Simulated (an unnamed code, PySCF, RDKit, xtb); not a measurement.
# Which structure has the formula C3H2FMg+?

Given the formula C3H2FMg+ (charge +1) and nothing else, which arrangement of the atoms is the most stable in the gas at 400 K, and what are its properties?

Plan: many cheap relaxations first (GFN2-xTB), then density-functional screening, relaxation at PBE0-D3(BJ)/def2-SVP, vibrations and a final energy. The numbers are computed, not measured.

7 further runs of the same task are left out: 7 set aside as unsound or not needed.

## Step 1: Drawing up candidates

A program enumerates the bonding patterns with one Lewis structure each (two rings at most, one unusual centre or charged pair), with their diastereomers. O–O, O–halogen and N–halogen bonds and N–N–N chains are not drawn. That gives 52 candidates, of which 2 could not be built in three dimensions.

c001 FC1=[C+][Mg][CH2]1; c027 [F][Mg][C]1=[C+]C1; c035 F[C@H]1[C+]2[Mg][C@@H]21; c037 F[C@@H]1C=[C+][Mg]1; c080 FC1=[C+][C@@H]1[MgH]; c094 [CH2+][C]1=[C+][Mg-]1[F]; c141 [F][Mg-]1[C+]=C[CH+]1; c159 F[CH+][Mg-]1[C+]=[CH]1; c178 F[C]1=C[CH+][Mg]1; c185 Fc1[cH+][c]1[MgH]; c194 FC[C]1=[C+][Mg]1; c224 F[C@@H]1[C+]=[C]1[MgH]; c294 [F][Mg-]1[CH]=[C+][CH+]1; c316 [CH+]=C=[CH][Mg][F]; c329 F/[C+]=[C]1/[CH2][Mg]1; c340 F/C=[C]1/[CH+][Mg]1; c475 F[CH2][Mg-]1[C+]=[C+]1; c491 [CH2+]C#[C][Mg][F]; c499 [CH2+][Mg-]1[C+]=[C]1F; c504 [F][Mg-]1[C+]2[CH+][C@@H]21; c517 [C+]#[C][Mg-]([CH2+])[F]; c530 F[C@@]12[CH+][C@@H]1[Mg]2; c564 [CH+]=C=[C](F)[MgH]; c588 F/C=[C]1\[CH+][Mg]1; c629 [F][Mg-]1[C+]2C[C+]21; c645 F[C@]1([MgH])[C+]=C1; c652 [C+]#C[C@H](F)[MgH]; c654 [CH2+][C]1=[C](F)[Mg]1; c660 C#[C][Mg][CH+]F; c666 [F][Mg][c]1c[cH+]1; c674 FC=C=[C+][MgH]; c687 [C+]#C[CH2][Mg][F]; c695 F[C+]1[C@H]2[Mg][C@@H]12; c712 [CH+]=[C]1[CH+][Mg-]1[F]; c716 F/[C+]=[C]1\[CH2][Mg]1; c731 [F][Mg-]1[C+]=[C+][CH2]1; c736 FC1=[CH][Mg][CH+]1; c749 [C+]#[C][Mg][CH2]F; c759 F[C@@H]1[C+]2[CH+][Mg-]21; c760 [F][Mg][C@@H]1[C+]=C1; and 10 more.

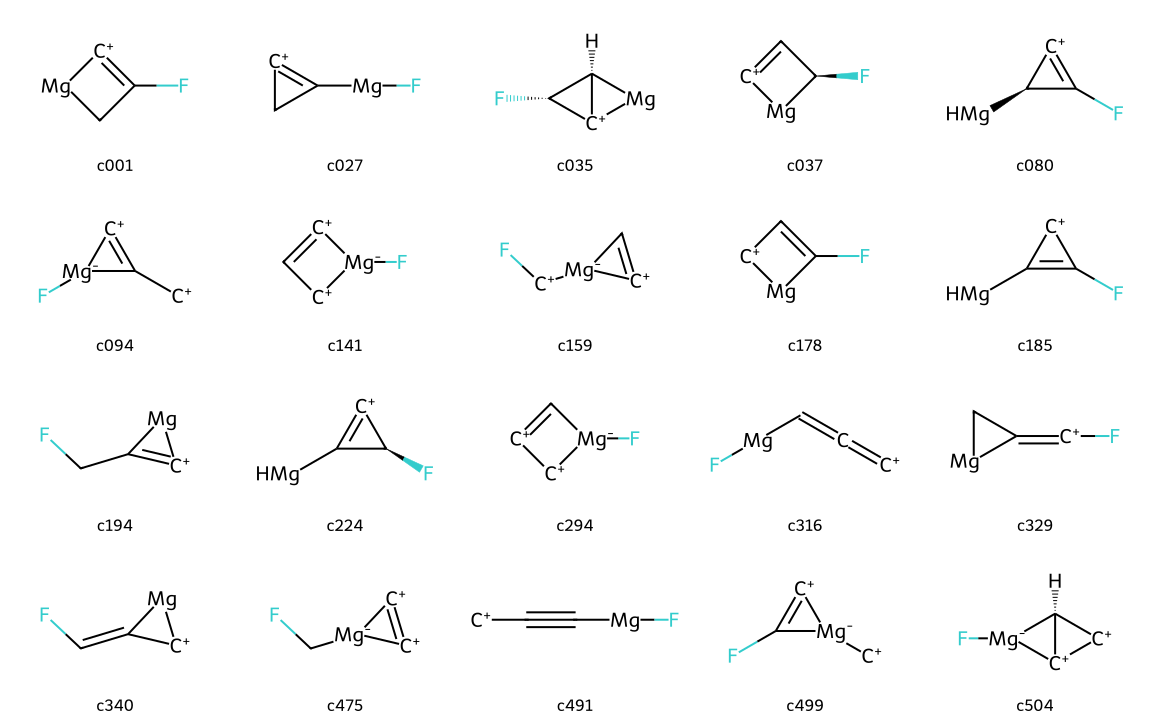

Structural formulas of the candidates (the first 20).

Candidates are built by distance geometry, with a force field where one applies, in up to four conformers (letters a to d). 6 starts with atoms placed at random are added, to find patterns that the rules miss.

## Step 2: Search with GFN2-xTB

All 58 starts are relaxed the same way. One of them, c035a (enumerated, embedded by distance geometry and UFF), in full:

Input file start.xyz:

```xyz
7
c035a
C     -2.084926    -0.226362    -0.863910
C     -3.385216    -0.316792    -0.043065
C     -2.856292    -1.353910    -1.006823
F     -2.204127     0.726645    -1.904435
Mg    -1.909965    -2.071951     0.511563
H     -1.150585    -0.116151    -0.191915
H     -3.441953    -1.436371    -1.937449
```

Run with:

```
$ xtb start.xyz --gfn 2 --opt --chrg 1
```

The program printed, shortened:

```text
* xtb version 6.7.1
[...]
          :  # basis functions                  28          :
[...]
          :  # electrons                        22          :
[...]
          :  Hamiltonian                  GFN2-xTB          :
[...]
          :  net charge                          1          :
          :  unpaired electrons                  0          :
[...]
   *** convergence criteria satisfied after 19 iterations ***
[...]
   *** GEOMETRY OPTIMIZATION CONVERGED AFTER 39 ITERATIONS ***
[...]
   *** convergence criteria satisfied after 3 iterations ***
[...]
         ::                     SUMMARY                     ::
         :::::::::::::::::::::::::::::::::::::::::::::::::::::
         :: total energy             -12.152482305141 Eh    ::
         :: gradient norm              0.000476812989 Eh/a0 ::
         :: HOMO-LUMO gap              1.528530398271 eV    ::
         ::.................................................::
         :: SCC energy               -12.293870526645 Eh    ::
         :: -> isotropic ES            0.152777645453 Eh    ::
         :: -> anisotropic ES         -0.011179381957 Eh    ::
         :: -> anisotropic XC          0.003489211664 Eh    ::
         :: -> dispersion             -0.003005163737 Eh    ::
         :: repulsion energy           0.141388221504 Eh    ::
         :: add. restraining           0.000000000000 Eh    ::
         :: total charge               1.000000000000 e     ::
         :::::::::::::::::::::::::::::::::::::::::::::::::::::
[...]
        11        2.0000           -0.6284791             -17.1018 (HOMO)
        12                         -0.5723066             -15.5733 (LUMO)
[...]
          | TOTAL ENERGY              -12.152482305141 Eh   |
          | GRADIENT NORM               0.000476812989 Eh/α |
          | HOMO-LUMO GAP               1.528530398271 eV   |
           -------------------------------------------------
[...]
```

## Step 3: What the search left

55 of the 58 relaxations converged; 25 ended on a minimum already found. 30 distinct structures remain, the lowest 22 here:

```csv
label,start,SMILES after,spin,energy (kcal/mol),note
c504a,drawn,[F][Mg][c]1c[cH+]1,singlet,0.0,bonds changed
c666a,drawn,[F][Mg][c]1c[cH+]1,singlet,2.1,
c824a,drawn,[CH][C][CH]([F])[Mg] ‡,singlet,3.6,bonds changed
c654a,drawn,[CH2][C][C]([F])[Mg] ‡,singlet,5.1,bonds changed
c340a,drawn,[F][CH][C][CH][Mg] ‡,singlet,6.9,bonds changed
c299,random and drawn,[F][C][C][CH2][Mg] ‡,singlet,8.7,
c530a,drawn,[CH]1[CH][C]12[F][Mg]2 ‡,singlet,13.2,bonds changed
c629a,drawn,[CH2+]C#[C][Mg][F],singlet,15.6,bonds changed
c712a,drawn,[CH+]=C=[CH][Mg][F],singlet,17.6,bonds changed
c035a,drawn,[CH]1[C]2[Mg][F][CH]12 ‡,singlet,17.9,bonds changed
c194b,drawn,[F][CH2][C][C][Mg] ‡,singlet,18.9,bonds changed
c328,random and drawn,[F][C]1[CH][CH]1[Mg] ‡,singlet,22.1,
c080a,drawn,Fc1[cH+][c]1[MgH],singlet,26.9,bonds changed
c645a,drawn,[F][C]1[CH][C]1[MgH] ‡,singlet,27.3,bonds changed
c178a,drawn,[F][C]1[CH][CH][Mg]1 ‡,singlet,30.7,
c564a,drawn,[CH][C][C]1[F][MgH]1 ‡,singlet,31.0,bonds changed
c894a,drawn,[F][C]1[CH2][C]1[Mg] ‡,singlet,32.1,bonds changed
c652a,drawn,FC=C=[C+][MgH],singlet,34.8,bonds changed
c674a,drawn,FC=C=[C+][MgH],singlet,34.9,
c801a,drawn,FC#C[CH+][MgH],singlet,45.5,
c736a,drawn,[F][C]1[CH][Mg][CH]1 ‡,singlet,48.3,
c001a,drawn,FC1=[C+][Mg][CH2]1,singlet,50.3,
```

‡ marks the bonded skeleton alone, with all bonds drawn single: no Lewis structure was assigned that passes a check against the bond lengths.

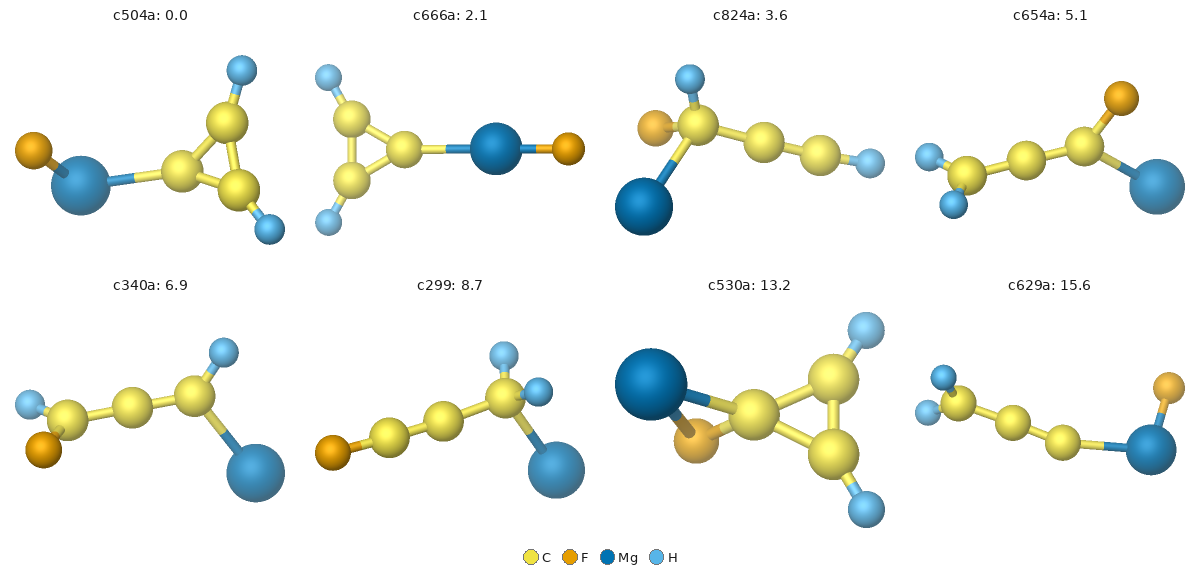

The 8 lowest minima that did not fall apart, with their GFN2-xTB energies in kcal/mol.

## Step 4: Single points on the low minima

A choice of the minima (the low ones first, few conformers of a pattern, up to a cap) and the lowest that fell apart get a single point at r2SCAN-D4/def2-SVP on the tight-binding geometry, and one at HF/STO-3G for comparison. The lowest singlets are also tried as triplets at the same geometry (label ending in t). The first, c504a:

Input file input.yaml:

```yaml
crystal:
  periodic: [false, false, false]
  atoms:
    - {symbol: C, position_ang: [-2.546871, -0.217987, -0.775207]}
    - {symbol: C, position_ang: [-1.353538, -0.438176, -0.101866]}
    - {symbol: C, position_ang: [-2.485452, -1.081904, 0.310672]}
    - {symbol: F, position_ang: [-3.782555, -1.309215, -3.299273]}
    - {symbol: Mg, position_ang: [-3.632388, 0.193691, -2.529010]}
    - {symbol: H, position_ang: [-0.302756, -0.243181, 0.011292]}
    - {symbol: H, position_ang: [-2.972503, -1.763567, 0.984312]}
basis:
  gaussian: {orbitals: def2-SVP}
total_charge: 1
hamiltonian: {xc: r2scan, dispersion: d4}
scf: {lower_state_search: off}
```

Run with:

```
$ dft run input.yaml --threads 1 --pin off --max-ram 2610MiB --events-out events.jsonl --progress --plain --runs-dir runs
```

The program printed, shortened:

```text
Warning: RAYON_NUM_THREADS=1 ignored (pool sized by the plan → 1); use --threads N
Functional definition: r2SCAN
  name "r2SCAN"
[...]
917 factors; their error is unknown
[...]
mean field -11286.15376439 eV, -414.7585008116 hartree, gradient 4.8e-6 eV, S^2 0.000000; 0 other end points of the search recorded, 0 dependent functions left out
reference -11286.15378458 eV, -414.7585015536 hartree; 20, 20 occupied and 64, 64 virtual orbitals, 917 factors
Total energy: -11286.18034591 eV, -414.7594776646 hartree
Checks for a lower state left out: stability, starts, cluster_reference, orbital_swaps, neighbouring_geometries, increment
```

It took 2.2 s on 1 thread of Arm Neoverse V2, shared host.

Relative energies in kcal/mol, each column from its lowest structure that stays in one piece:

```csv
label,SMILES,spin,GFN2-xTB,HF/STO-3G,r2SCAN-D4/def2-SVP
c666a,[F][Mg][c]1c[cH+]1,singlet,2.1,0.0,0.0
c504a,[F][Mg][c]1c[cH+]1,singlet,0.0,14.4,7.9
c629a,[CH2+]C#[C][Mg][F],singlet,15.6,42.9,29.7
c340a,[F][CH][C][CH][Mg] ‡,singlet,6.9,46.1,41.8
c712a,[CH+]=C=[CH][Mg][F],singlet,17.6,59.6,42.9
c194b,[F][CH2][C][C][Mg] ‡,singlet,18.9,23.4,46.0
c035a,[CH]1[C]2[Mg][F][CH]12 ‡,singlet,17.9,48.5,49.9
c654a,[CH2][C][C]([F])[Mg] ‡,singlet,5.1,47.9,50.2
c530a,[CH]1[CH][C]12[F][Mg]2 ‡,singlet,13.2,56.9,53.5
c824a,[CH][C][CH]([F])[Mg] ‡,singlet,3.6,49.1,54.6
c299,[F][C][C][CH2][Mg] ‡,singlet,8.7,42.7,55.1
c080a,Fc1[cH+][c]1[MgH],singlet,26.9,37.9,57.5
c328,[F][C]1[CH][CH]1[Mg] ‡,singlet,22.1,60.1,60.0
c629at,[CH2+]C#[C][Mg][F],triplet,–,–,63.1
c645a,[F][C]1[CH][C]1[MgH] ‡,singlet,27.3,66.2,79.9
c666at,[F][Mg][c]1c[cH+]1,triplet,–,–,102.4
```

‡ marks the bonded skeleton alone, with all bonds drawn single: no Lewis structure was assigned that passes a check against the bond lengths.

## Step 5: Relaxing the best candidates

3 candidates are relaxed at PBE0-D3(BJ)/def2-SVP (chosen among the lowest in one piece). The first, c666a:

Input file input.yaml:

```yaml
crystal:
  periodic: [false, false, false]
  atoms:
    - {symbol: C, position_ang: [-2.434270, -0.709436, -0.778928]}
    - {symbol: C, position_ang: [-1.562312, -1.182349, 0.194076]}
    - {symbol: C, position_ang: [-1.935117, -2.005519, -0.829577]}
    - {symbol: F, position_ang: [-4.517048, 2.071527, -2.268879]}
    - {symbol: Mg, position_ang: [-3.623582, 0.827718, -1.578446]}
    - {symbol: H, position_ang: [-1.005637, -1.013665, 1.096072]}
    - {symbol: H, position_ang: [-1.885587, -2.957785, -1.322040]}
basis:
  gaussian: {orbitals: def2-SVP}
total_charge: 1
hamiltonian: {xc: pbe0, dispersion: d3bj}
scf: {lower_state_search: off}
relax: {f_tol: 0.003}
```

Run with:

```
$ dft run input.yaml --threads 1 --pin off --max-ram 2610MiB --events-out events.jsonl --progress --plain --runs-dir runs
```

The program printed, shortened:

```text
Warning: RAYON_NUM_THREADS=1 ignored (pool sized by the plan → 1); use --threads N
[...]
Functional definition: PBE0
  name "PBE0"
[...]
899 factors; integrals over basis functions are off by at most 2.5e-4 eV
[...]
mean field -11281.06332614 eV, -414.5714306564 hartree, gradient 8.1e-6 eV, S^2 0.000000; 0 other end points of the search recorded, 0 dependent functions left out
[...]
Atom 3 at    -4.583760     2.129641    -2.285030 Å, force    -0.000181    -0.000078     0.000172 eV/Å
Atom 4 at    -3.614369     0.854087    -1.610151 Å, force     0.000266     0.000022    -0.000161 eV/Å
Atom 5 at    -0.994470    -1.028058     1.116572 Å, force    -0.000024    -0.000049     0.000113 eV/Å
Atom 6 at    -1.878162    -2.985016    -1.314275 Å, force    -0.000032    -0.000137     0.000053 eV/Å
Dipole moment:     1.001133    -1.316819     0.696497 e Å
Checks for a lower state left out: stability, starts, cluster_reference, orbital_swaps, neighbouring_geometries, increment
```

Run time: 12 s. Hardware: 1 thread of Arm Neoverse V2, shared host.

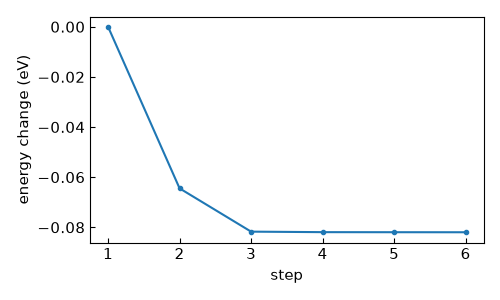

Energy along the run, all evaluated steps.

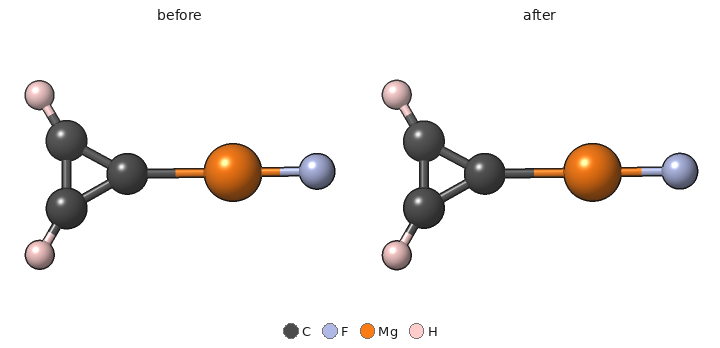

Before and after, at one scale.

After the run. Bond lengths: C1–C2 1.386 Å, C1–C3 1.386 Å, C2–C3 1.345 Å, C1–Mg5 2.147 Å, F4–Mg5 1.738 Å, C2–H6 1.092 Å, C3–H7 1.092 Å. Angles: C1–C2–C3 61.0°, C2–C1–C3 58.0°, C2–C1–Mg5 151.0°, C3–C1–Mg5 151.0°, C1–C3–C2 61.0°, C1–Mg5–F4 179.9°, C1–C2–H6 148.7°, C3–C2–H6 150.3°, C1–C3–H7 148.7°, C2–C3–H7 150.3°.

## Step 6: The relaxed candidates

```csv
label,spin,r2SCAN-D4/def2-SVP (kcal/mol),"PBE0-D3(BJ)/def2-SVP, relaxed (kcal/mol)",time,note
c504a,singlet,7.9,0.0,27 s,same minimum as c666a
c666a,singlet,0.0,0.0,12 s,
c629a,singlet,29.7,25.8,29 s,
```

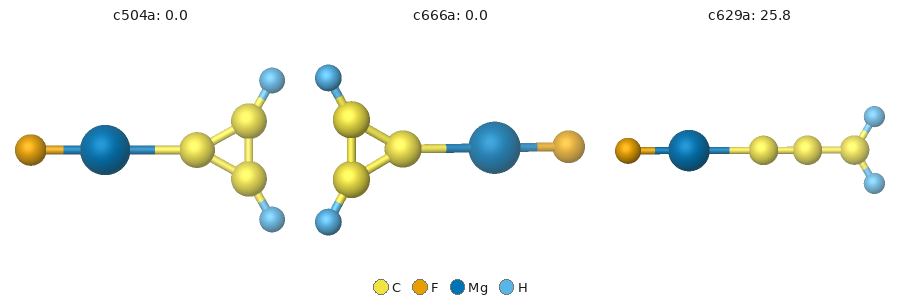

The relaxed structures, with energies at PBE0-D3(BJ)/def2-SVP in kcal/mol.

## Step 7: Vibrations and thermal terms

The lowest few in one piece go on as finalists. Harmonic vibrations at PBE0-D3(BJ)/def2-SVP test each finalist and give the zero-point energy and the thermal terms. The first, c666a:

Input file input.yaml:

```yaml
crystal:
  periodic: [false, false, false]
  atoms:
    - {symbol: C, position_ang: [-2.415762, -0.720554, -0.778077]}
    - {symbol: C, position_ang: [-1.555273, -1.204006, 0.195682]}
    - {symbol: C, position_ang: [-1.921758, -2.015604, -0.812444]}
    - {symbol: F, position_ang: [-4.583760, 2.129641, -2.285030]}
    - {symbol: Mg, position_ang: [-3.614369, 0.854087, -1.610151]}
    - {symbol: H, position_ang: [-0.994470, -1.028058, 1.116572]}
    - {symbol: H, position_ang: [-1.878162, -2.985016, -1.314275]}
basis:
  gaussian:
    orbitals: def2-SVP
total_charge: 1
hamiltonian:
  xc: pbe0
  dispersion: d3bj
scf:
  lower_state_search: "off"
phonons: {}
```

Run with:

```
$ dft run input.yaml --threads 1 --pin off --max-ram 2610MiB --events-out events.jsonl --progress --plain --runs-dir runs
```

The program printed, shortened:

```text
Warning: RAYON_NUM_THREADS=1 ignored (pool sized by the plan → 1); use --threads N
[... 2 set-up lines as earlier in the session ...]
[...]
899 factors; integrals over basis functions are off by at most 2.4e-4 eV
[...]
mean field -11281.14640910 eV, -414.5744838986 hartree, gradient 1.2e-6 eV, S^2 0.000000; 0 other end points of the search recorded, 0 dependent functions left out
[...]
Atom 5 at    -0.994470    -1.028058     1.116572 Å, force    -0.000036    -0.000050     0.000094 eV/Å
Atom 6 at    -1.878162    -2.985016    -1.314275 Å, force    -0.000032    -0.000118     0.000062 eV/Å
Dipole moment:     1.001133    -1.316819     0.696498 e Å
Vibrations: 73.11 78.20 234.56 314.92 321.21 804.31 856.74 941.39 994.31 1022.84 1237.96 1417.33 1717.98 3265.73 3303.61 cm⁻¹, zero-point energy 1.028090 eV
Checks for a lower state left out: stability, starts, cluster_reference, orbital_swaps, neighbouring_geometries, increment
```

Wall time 70 s (1 thread of Arm Neoverse V2, shared host).

## Step 8: Zero-point energy and free-energy terms

At 400 K and 1 atm, ideal gas, rigid rotor and harmonic oscillator:

```csv
label,SMILES,spin,point group,lowest mode (cm⁻¹),zero-point (kcal/mol),G − E (kcal/mol)
c666a,[F][Mg][c]1c[cH+]1,singlet,C2v,73,23.7,-3.0
c629a,[CH2+]C#[C][Mg][F],singlet,C2v,68,22.5,-4.5
```

## Step 9: The final energy

Each finalist gets a single point at CCSD(T)/def2-SVP + MP2/def2-TZVPP - MP2/def2-SVP.

c666a, CCSD(T)/def2-SVP:

Input file input.yaml:

```yaml
crystal:
  periodic: [false, false, false]
  atoms:
    - symbol: C
      position_ang: [-2.415762, -0.720554, -0.778077]
    - symbol: C
      position_ang: [-1.555273, -1.204006, 0.195682]
    - symbol: C
      position_ang: [-1.921758, -2.015604, -0.812444]
    - symbol: F
      position_ang: [-4.583760, 2.129641, -2.285030]
    - symbol: Mg
      position_ang: [-3.614369, 0.854087, -1.610151]
    - symbol: H
      position_ang: [-0.994470, -1.028058, 1.116572]
    - symbol: H
      position_ang: [-1.878162, -2.985016, -1.314275]
basis:
  gaussian:
    orbitals: def2-SVP
total_charge: 1
correlation:
  method: ccsd_t
  frozen_orbitals: {F: 1, H: 0, Mg: 1, C: 1}
```

Run with:

```
$ dft run input.yaml --threads 1 --pin off --max-ram 2610MiB --events-out events.jsonl --progress --plain --runs-dir runs
```

The program printed, shortened:

```text
Warning: RAYON_NUM_THREADS=1 ignored (pool sized by the plan → 1); use --threads N
Functional definition: HF
  name "HF"
[...]
814 factors; integrals over basis functions are off by at most 1.2e-3 eV
[...]
mean field -11247.33507446 eV, -413.3319402687 hartree, gradient 1.6e-6 eV, S^2 0.000000; 0 other end points of the search recorded, 0 dependent functions left out
5 core orbitals not correlated: weight in the atoms' cores, before any rotation towards them, 1.000 or more for the frozen orbitals, at most 0.000 for the correlated occupied ones
reference -11247.33507446 eV, -413.3319402687 hartree; 15, 15 occupied and 64, 64 virtual orbitals, 814 factors
second order -15.51373838 eV of doubles, -0.00000000 eV of singles
cycle   1  -15.62806704 eV  change   -1.1e-1 eV  update   9.9e-2
[...]
cycle  10  -16.10670571 eV  change   -2.2e-5 eV  update   1.7e-5
perturbative correction -0.52440294 eV, -0.0192714524 hartree
Total energy: -11263.96618310 eV, -413.9431222385 hartree
```

Run time: 7.2 s. Hardware: 1 thread of Arm Neoverse V2, shared host.

## Step 10: c666a at MP2/def2-TZVPP

Input file input.yaml:

```yaml
crystal:
  periodic: [false, false, false]
  atoms:
    - {symbol: C, position_ang: [-2.415762, -0.720554, -0.778077]}
    - {symbol: C, position_ang: [-1.555273, -1.204006, 0.195682]}
    - {symbol: C, position_ang: [-1.921758, -2.015604, -0.812444]}
    - {symbol: F, position_ang: [-4.583760, 2.129641, -2.285030]}
    - {symbol: Mg, position_ang: [-3.614369, 0.854087, -1.610151]}
    - {symbol: H, position_ang: [-0.994470, -1.028058, 1.116572]}
    - {symbol: H, position_ang: [-1.878162, -2.985016, -1.314275]}
basis:
  gaussian:
    orbitals: def2-TZVPP
total_charge: 1
correlation:
  method: mp2
  frozen_orbitals: {F: 1, H: 0, Mg: 1, C: 1}
```

Run with:

```
$ dft run input.yaml --threads 1 --pin off --max-ram 2610MiB --events-out events.jsonl --progress --plain --runs-dir runs
```

The program printed, shortened:

```text
Warning: RAYON_NUM_THREADS=1 ignored (pool sized by the plan → 1); use --threads N
[... 2 set-up lines as earlier in the session ...]
[...]
1215 factors; integrals over basis functions are off by at most 9.0e-4 eV
[...]
mean field -11256.22681110 eV, -413.6587055633 hartree, gradient 6.8e-6 eV, S^2 0.000000; 0 other end points of the search recorded, 0 dependent functions left out
5 core orbitals not correlated: weight in the atoms' cores, before any rotation towards them, 1.000 or more for the frozen orbitals, at most 0.000 for the correlated occupied ones
reference -11256.22681110 eV, -413.6587055633 hartree; 15, 15 occupied and 164, 164 virtual orbitals, 1215 factors
second order -23.50436813 eV of doubles, -0.00000000 eV of singles
Total energy: -11279.73117923 eV, -414.5224751602 hartree
```

It took 3.9 s on 1 thread of Arm Neoverse V2, shared host.

[end of part 1 of 2]
